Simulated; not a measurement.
# The band structure of SnGe

A single layer of SnGe with a hexagonal cell, 0.7 Å from its lowest to its highest nuclei; a = 4.302 Å in the plane. The bands below were calculated with the PBEsol functional (a plane-wave cutoff of 420 eV and 6 × 6 × 1 k-points). Dots are the computed points. Zero is the top of the valence band.

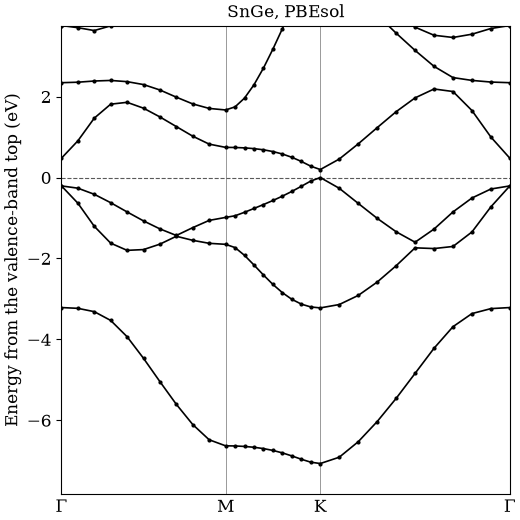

**Where on the path does the valence band peak?** At K.

**Where is the bottom of the conduction band?** At K.

**Is the gap on this path direct, and how large is it?** Direct, 0.20 eV.

Spin–orbit coupling is left out.

The run (SCF and bands, PBEsol, SnGe, 2 atoms, k-mesh 6×6×1, cutoff 420 eV) took 2.4 s on 8 threads of Arm Neoverse V2, shared host.
